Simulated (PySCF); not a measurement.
**Frequency calculation, with input and output: GaH$_{3}$**

System: GaH$_{3}$.
Method: RKS PBE0-D4/def2-TZVP, density fitting (PySCF 2.14.0).

The geometry comes from this level: PBE0-D4/def2-TZVP.

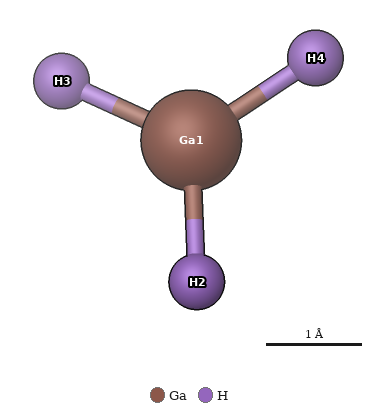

**Figure 1.** The structure as given in the input (ball-and-stick view, seen at a tilt; atoms are numbered from 1 in the order of the input). Sticks mark near contacts.

### The input
```python
import json, numpy as np
from pyscf import gto, scf, dft, mp, cc
EV, BOHR = 27.211386245988, 0.529177210903
mol = gto.M(atom="""
Ga -0.592513 0.737444 0.206845
H -0.033428 1.009962 -1.232653
H 0.166964 1.293483 1.461761
H -1.911596 -0.091091 0.392310
""", basis="def2-tzvp", charge=0, spin=0, max_memory=8670, verbose=0)
def mean_field(mol, dm=None):
    mf = dft.RKS(mol, xc="pbe0").density_fit()
    mf.conv_tol = 1e-9; mf.grids.level = 4
    mf.kernel(dm0=dm)
    if not mf.converged: mf = mf.newton().run(mf.mo_coeff, mf.mo_occ)
    assert mf.converged
    return mf
def d4(mol):
    from pyscf.dispersion.dftd4 import DFTD4Dispersion
    real = gto.M(atom=[(mol.atom_pure_symbol(i), mol.atom_coord(i)) for i in range(4)], unit='B', charge=mol.charge, spin=None, basis='def2-svp', verbose=0)
    r = DFTD4Dispersion(real, xc="pbe0", atm=True).get_dispersion(grad=True); return r["energy"], r["gradient"]
def energy_and_gradient(mol, dm=None):
    mf = mean_field(mol, dm); e, g = d4(mol)
    return mf, (mf.e_tot + e) * EV, (mf.nuc_grad_method().kernel()[:4] + g) * EV / BOHR
out = {}
from pyscf.hessian import thermo
mf = mean_field(mol); n = mol.natm; h = mf.Hessian().kernel(); x0 = mol.atom_coords()
for i in range(n):
    for a in range(3):
        g = []
        for s in (1, -1):
            x = x0.copy(); x[i, a] += s * 0.005; g.append(d4(mol.set_geom_(x, unit='B', inplace=False))[1])
        h[i, :, a, :] += (g[0] - g[1]) / 0.01
for i in range(n): h[i, i] -= h[i].sum(0)  # translational sum rule: the analytic Hessian lacks the grid's response
w = thermo.harmonic_analysis(mol, h, imaginary_freq=False)['freq_wavenumber']; r = w[w > 0] * 1.239842e-4; T = [298.15, 498.15, 698.15, 898.15]
print("Vibrations: " + " ".join(f"{a:.2f}" for a in w) + f" cm⁻¹, zero-point energy {r.sum() / 2:.6f} eV")
A = [r.sum() / 2 + 8.617333e-5 * t * np.log(1 - np.exp(-r / 8.617333e-5 / t)).sum() for t in T]
out.update(energy=(mf.e_tot + d4(mol)[0]) * EV, converged=True, hessian=(h.transpose(0, 2, 1, 3).reshape(3 * n, -1) * EV / BOHR**2).round(5).tolist(), temperatures=T, free_energy=A)
out['s2'] = mf.spin_square()[0]; out['nelec'] = mol.nelec
print(f"Total energy {out['energy']:.6f} eV, <S^2> {out['s2']:.4f}")
json.dump(out, open("out.json", "w"), default=float)
```

Hardware: 4 threads of Arm Neoverse V2, 23 GiB of memory available, shared host.

Run as:
```bash
OMP_NUM_THREADS=4 python run.py
```

### Log
```
Vibrations: 723.85 759.39 759.93 1976.44 1977.34 1979.42 cm⁻¹, zero-point energy 0.506870 eV
Total energy -52418.967497 eV, <S^2> 0.0000
```

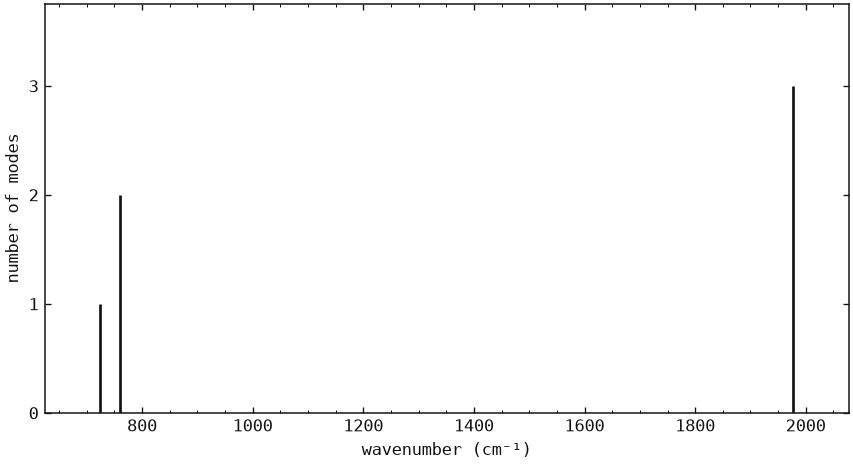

**Figure 2.** Harmonic vibrational wavenumbers from the force constants; neighbouring modes closer than 6 cm⁻¹ are counted in one stick. 6 modes from 724 to 1979 cm⁻¹, none imaginary.

### Summary

```json
{"quantity": "outcome", "value": "converged"}
{"quantity": "total energy", "value": "−52418.9675 eV"}
{"quantity": "wall time", "value": "11 s (CPU time 36 s)"}
{"quantity": "peak memory", "value": "0.93 GiB"}
```
